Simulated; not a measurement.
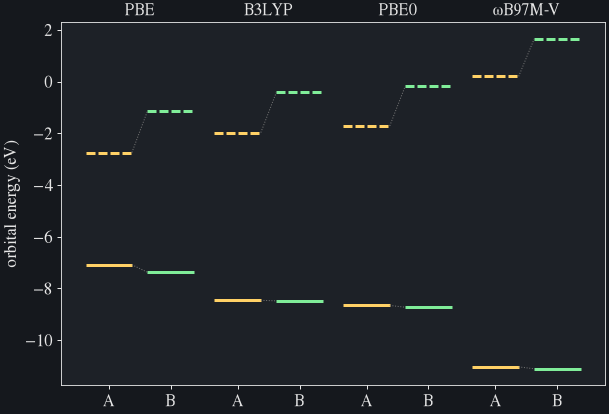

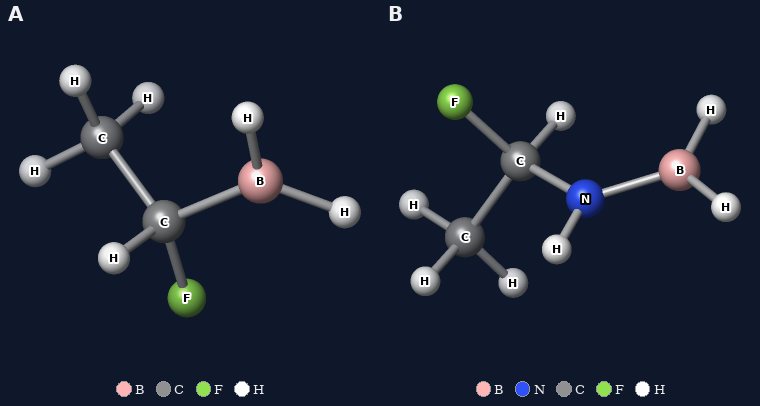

One change: A, C₂H₆BF (SMILES B[C@@H](C)F), becomes B, C₂H₇BFN (SMILES BN[C@@H](C)F). BH₂ on C is replaced by BNH₃ (bound through N). HOMO (solid) and LUMO (dashed) computed in def2-TZVPP at PBE0-D4/def2-TZVP geometries, both minima by their frequencies, gas phase. Empty levels above zero depend strongly on the basis.

What does the change do to HOMO and LUMO?

PBE: the HOMO falls by 0.29 eV, the LUMO rises by 1.60 eV, and the separation goes from 4.34 to 6.23 eV. B3LYP: the HOMO falls by 0.02 eV, the LUMO rises by 1.55 eV, and the separation goes from 6.49 to 8.06 eV. PBE0: the HOMO falls by 0.07 eV, the LUMO rises by 1.54 eV, and the separation goes from 6.95 to 8.55 eV. ωB97M-V: the HOMO falls by 0.07 eV, the LUMO rises by 1.44 eV, and the separation goes from 11.24 to 12.76 eV.

Do the functionals agree on the effect?

They agree on the direction for both levels; the HOMO shift lies between −0.29 and −0.02 eV and the LUMO shift between 1.44 and 1.60 eV, while the separations themselves differ by up to 6.9 eV between functionals.

Note: one conformer of each flexible molecule.
